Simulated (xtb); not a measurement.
# One shape, several levels: triplet Si4NH9

Wanted: a comparison of 3 runs (GFN2-xTB, GFN0-xTB, GFN1-xTB) of triplet Si4NH9. 

The calculation is run with xtb 6.7.1.

8 further runs of the same task are left out: 8 set aside as unsound or not needed.

## Step 1: The system as given

The species is Si4NH9 (14 atoms), meant as a triplet with charge 0. As SMILES of the parent species, `N[SiH]1[SiH2][SiH2][SiH2]1`. Geometry: relaxed at GFN2-xTB. This is one conformer, not always the lowest. That shape belongs to the parent species and isn't relaxed for this state.

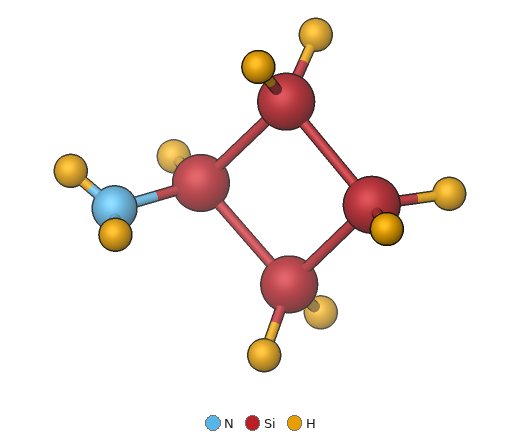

Viewed from a chosen angle; nitrogen blue, silicon red, hydrogen amber.

## Step 2: Energy and forces at GFN2-xTB (run 1)

Input file .CHRG:

```
0
```

Input file .UHF:

```
2
```

Input file coord:

```
$coord
     -0.349882791974      4.249786184410      2.140341603274  n
     -1.273221873728      1.130528654057      1.735278808460  si
     -2.294751124917     -0.339734962685     -2.376935314077  si
      1.344653521239     -2.901901231498     -2.314234201262  si
      2.277611308966     -1.556076080062      1.824228217146  si
      1.161482367979      4.885603436301      1.178036368830  h
     -1.679456298739      5.611636213382      2.191553181251  h
     -3.260854708870      0.949625172147      3.673892147930  h
     -2.429167344161      1.547780182375     -4.418746597212  h
     -4.710331338242     -1.681421613908     -2.667499602999  h
      0.957467535564     -5.625412316831     -2.687587391704  h
      3.258303578602     -2.299154186787     -4.239033642761  h
      2.218160525086     -3.560395196885      3.746778884557  h
      4.779986643196     -0.410845356755      2.213927538567  h
$end
```

The run is started by

```sh
$ xtb coord --grad --gfn2 --json > out.txt
```

Standard output:

```text
* xtb version 6.7.1
[...]
          :  # basis functions                  53          :
[...]
          :  # electrons                        30          :
[...]
          :  Hamiltonian                  GFN2-xTB          :
[...]
          :  net charge                          0          :
          :  unpaired electrons                  2          :
[...]
   *** convergence criteria satisfied after 16 iterations ***
[...]
         ::                     SUMMARY                     ::
         :::::::::::::::::::::::::::::::::::::::::::::::::::::
         :: total energy             -14.270827008161 Eh    ::
         :: gradient norm              0.039043467037 Eh/a0 ::
         :: HOMO-LUMO gap              0.696330938261 eV    ::
         ::.................................................::
         :: SCC energy               -14.405024162070 Eh    ::
         :: -> isotropic ES            0.027661180057 Eh    ::
         :: -> anisotropic ES          0.001449100831 Eh    ::
         :: -> anisotropic XC         -0.007026564781 Eh    ::
         :: -> dispersion             -0.012228067765 Eh    ::
         :: repulsion energy           0.134197153909 Eh    ::
         :: add. restraining           0.000000000000 Eh    ::
         :: total charge               0.000000000012 e     ::
         :::::::::::::::::::::::::::::::::::::::::::::::::::::
[...]
        16        1.0000           -0.2067077              -5.6248 (HOMO)
        17        0.0000           -0.1811180              -4.9285 (LUMO)
[...]
     #   Z          covCN         q      C6AA      α(0)
     1   7 n        2.541    -0.430    31.260     8.303
     2  14 si       3.599     0.318   102.744    19.470
     3  14 si       3.691     0.269   103.109    19.450
     4  14 si       3.704     0.265   103.152    19.450
     5  14 si       3.700     0.273   102.963    19.434
     6   1 h        0.861     0.133     1.522     1.932
     7   1 h        0.861     0.136     1.504     1.921
     8   1 h        0.916    -0.122     6.401     3.957
     9   1 h        0.916    -0.136     6.999     4.138
    10   1 h        0.916    -0.142     7.277     4.219
    11   1 h        0.917    -0.142     7.274     4.218
    12   1 h        0.916    -0.142     7.304     4.227
    13   1 h        0.916    -0.147     7.550     4.298
    14   1 h        0.916    -0.134     6.902     4.109
[...]
          | TOTAL ENERGY              -14.270827008161 Eh   |
          | GRADIENT NORM               0.039043467037 Eh/α |
          | HOMO-LUMO GAP               0.696330938261 eV   |
           -------------------------------------------------
[...]
```

Standard error:

```text
normal termination of xtb
```

It took 0.068 s on 1 thread of Intel Xeon Platinum 8259CL at 2.50GHz (Skylake/Cascade Lake), shared host.

## Step 3: Energy and forces at GFN0-xTB (run 2)

Input file geom.xyz:

```xyz
14
start
N     -0.18515     2.24889     1.13262
Si    -0.67376     0.59825     0.91827
Si    -1.21433    -0.17978    -1.25782
Si     0.71156    -1.53562    -1.22464
Si     1.20526    -0.82344     0.96534
H      0.61463     2.58535     0.62339
H     -0.88873     2.96955     1.15972
H     -1.72557     0.50252     1.94414
H     -1.28546     0.81905    -2.33830
H     -2.49260    -0.88977    -1.41158
H      0.50667    -2.97684    -1.42221
H      1.72422    -1.21666    -2.24320
H      1.17380    -1.88408     1.98271
H      2.52946    -0.21741     1.17156
```

The run is started by

```sh
$ xtb geom.xyz --grad --gfn 0 --json --chrg 0 --uhf 2 | tee out.txt
```

Standard output:

```text
* xtb version 6.7.1
[...]
          :  # basis functions                  62          :
[...]
          :  # electrons                        30          :
[...]
 Zeroth order Hamiltonian       ...        0 min,  0.001 sec (  9.156%)
[...]
         ::                     SUMMARY                     ::
         :::::::::::::::::::::::::::::::::::::::::::::::::::::
         :: total energy             -15.068810876724 Eh    ::
         :: gradient norm              0.042455842874 Eh/a0 ::
         :: HOMO-LUMO gap              0.591459527135 eV    ::
         ::.................................................::
         :: H0 energy                -15.063242077839 Eh    ::
         :: repulsion energy           0.169374365500 Eh    ::
         :: electrostat energy        -0.170242602988 Eh    ::
         :: -> Gsolv                   0.000000000000 Eh    ::
         ::    -> Gsasa                0.000000000000 Eh    ::
         ::    -> Gshift               0.000000000000 Eh    ::
         :: dispersion energy         -0.004700561396 Eh    ::
         :: short-range corr.          0.000000000000 Eh    ::
         :: add. restraining           0.000000000000 Eh    ::
         :: total charge               0.000000000000 e     ::
         :::::::::::::::::::::::::::::::::::::::::::::::::::::
[...]
        16        1.0000           -0.2873768              -7.8199 (HOMO)
        17        0.0000           -0.2656410              -7.2285 (LUMO)
[...]
     #   Z          covCN         q      C6AA      α(0)
     1   7 N        2.541    -1.358    73.575    12.840
     2  14 Si       3.599     0.477   138.945    21.851
     3  14 Si       3.691     0.266   145.729    22.317
     4  14 Si       3.704     0.263   145.809    22.319
     5  14 Si       3.700     0.279   145.221    22.275
     6   1 H        0.861     0.408     0.465     1.068
     7   1 H        0.861     0.427     0.432     1.030
     8   1 H        0.916    -0.080     4.902     3.463
     9   1 H        0.916    -0.108     5.851     3.783
    10   1 H        0.916    -0.121     6.367     3.947
    11   1 H        0.917    -0.120     6.332     3.936
    12   1 H        0.916    -0.117     6.215     3.899
    13   1 H        0.916    -0.118     6.229     3.903
    14   1 H        0.916    -0.098     5.484     3.663
[...]
          | TOTAL ENERGY              -15.068810876724 Eh   |
          | GRADIENT NORM               0.042455842874 Eh/α |
          | HOMO-LUMO GAP               0.591459527135 eV   |
           -------------------------------------------------
[...]
```

Standard error:

```text
normal termination of xtb
```

Wall time 0.052 s (1 thread of Intel Xeon Platinum 8259CL at 2.50GHz (Skylake/Cascade Lake), shared host).

## Step 4: Energy and gradient at GFN1-xTB (run 3)

.CHRG is that of step 2.

.UHF is that of step 2.

Input file mol.coord:

```
$coord
     -0.349882791974      4.249786184410      2.140341603274  n
     -1.273221873728      1.130528654057      1.735278808460  si
     -2.294751124917     -0.339734962685     -2.376935314077  si
      1.344653521239     -2.901901231498     -2.314234201262  si
      2.277611308966     -1.556076080062      1.824228217146  si
      1.161482367979      4.885603436301      1.178036368830  h
     -1.679456298739      5.611636213382      2.191553181251  h
     -3.260854708870      0.949625172147      3.673892147930  h
     -2.429167344161      1.547780182375     -4.418746597212  h
     -4.710331338242     -1.681421613908     -2.667499602999  h
      0.957467535564     -5.625412316831     -2.687587391704  h
      3.258303578602     -2.299154186787     -4.239033642761  h
      2.218160525086     -3.560395196885      3.746778884557  h
      4.779986643196     -0.410845356755      2.213927538567  h
$end
```

The run is started by

```sh
$ xtb --grad --json --gfn 1 -- mol.coord | tee run.log
```

Standard output:

```text
* xtb version 6.7.1
[...]
          :  # basis functions                  62          :
[...]
          :  # electrons                        30          :
[...]
          :  Hamiltonian                  GFN1-xTB          :
[...]
          :  net charge                          0          :
          :  unpaired electrons                  2          :
[...]
   *** convergence criteria satisfied after 12 iterations ***
[...]
         ::                     SUMMARY                     ::
         :::::::::::::::::::::::::::::::::::::::::::::::::::::
         :: total energy             -15.360675403559 Eh    ::
         :: gradient norm              0.030381784708 Eh/a0 ::
         :: HOMO-LUMO gap              1.470392630371 eV    ::
         ::.................................................::
         :: SCC energy               -15.498288776998 Eh    ::
         :: -> electrostatic           0.023505661749 Eh    ::
         :: repulsion energy           0.144402648345 Eh    ::
         :: dispersion energy         -0.006789274906 Eh    ::
         :: halogen bond corr.         0.000000000000 Eh    ::
         :: add. restraining           0.000000000000 Eh    ::
         :: total charge               0.000000000379 e     ::
         :::::::::::::::::::::::::::::::::::::::::::::::::::::
[...]
        16        1.0000           -0.2890600              -7.8657 (HOMO)
        17                         -0.2350241              -6.3953 (LUMO)
[...]
          | TOTAL ENERGY              -15.360675403559 Eh   |
          | GRADIENT NORM               0.030381784708 Eh/α |
          | HOMO-LUMO GAP               1.470392630371 eV   |
           -------------------------------------------------
[...]
```

Standard error:

```text
normal termination of xtb
```

Wall time 0.079 s (1 thread of Intel Xeon Platinum 8259CL at 2.50GHz (Skylake/Cascade Lake), shared host).

## Step 5: Overview of the runs

```tsv
run	level	energy (Eh)	dipole moment (D)	HOMO energy (eV)	LUMO energy (eV)	wall time
1	GFN2-xTB	-14.270827	1.34	-5.62	-4.93	0.068 s
2	GFN0-xTB	-15.068811	1.49	-7.82	-7.23	0.052 s
3	GFN1-xTB	-15.360675	2.79	-7.87	-6.40	0.079 s
```

## Step 6: Summary of results

| quantity | value |
| --- | --- |
| run 3: total energy | -15.36068 Eh |
| run 3: dipole moment | 2.79 D |
| run 3: HOMO energy (partly filled) | -7.87 eV |
| run 3: LUMO energy | -6.40 eV |
| run 3: dispersion energy | -17.83 kJ/mol |
| run 3: largest force on an atom | 0.550 eV/Å |

The dipole moment (its size) runs from 1.34 D (GFN2-xTB) to 2.79 D (GFN1-xTB). Force-field and semi-empirical energies have zeros of their own, so their totals don't compare. All runs together took 0.2 s, the longest 0.079 s.
